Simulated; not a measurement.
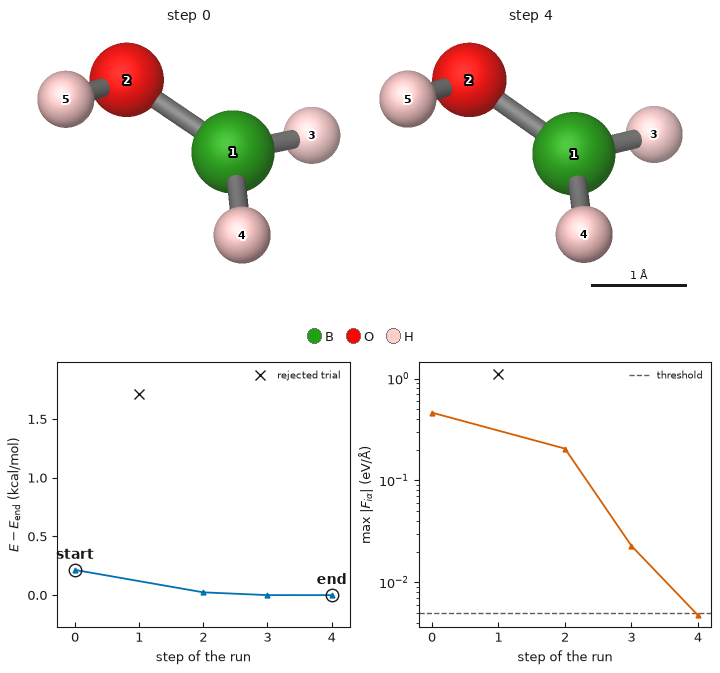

First and last geometry of a relaxation of BH₃O, with the history of the run. Style: ball-and-stick. Shown from a free direction.

It is one of the separated reactants of a reaction.

These are results of an electronic-structure code, RKS PBE0-D4/def2-TZVP, not measurements.

Input
```yaml
crystal:
  periodic: [false, false, false]
  atoms:
    - {symbol: B, position_ang: [-0.033643, -0.783483, -0.783027]}
    - {symbol: O, position_ang: [-0.164697, 0.102628, -1.798727]}
    - {symbol: H, position_ang: [1.078642, -0.994574, -0.393181]}
    - {symbol: H, position_ang: [-0.981291, -1.399377, -0.375794]}
    - {symbol: H, position_ang: [-1.073579, 0.208845, -2.088915]}
basis:
  gaussian: {orbitals: def2-TZVP}
hamiltonian: {xc: pbe0, dispersion: d4}
relax: {f_tol: 0.005, max_steps: 200}
```

Run as
```bash
dft run in.yaml --threads 4 --pin off --events-out ev --progress --plain --max-ram 9574MiB
```

Q: What do the curves and the structures tell?

A: It converged. After 3 accepted moves (4 points after the start) the energy has fallen by 0.21 kcal/mol. Largest force component: 0.46 eV/Å at the start, 0.0048 eV/Å at the end. The line search rejected the trial step at point 1 of the run. B1 moves most after the best rigid fit: 0.028 Å. Largest moves by element: B 0.028 Å, H 0.011 Å, O 0.009 Å. Among the contacts that change: B1–O2 1.354 → 1.348 Å. The run took 6 s on 4 threads of Intel Xeon @ 2.50GHz, with other jobs on the host.
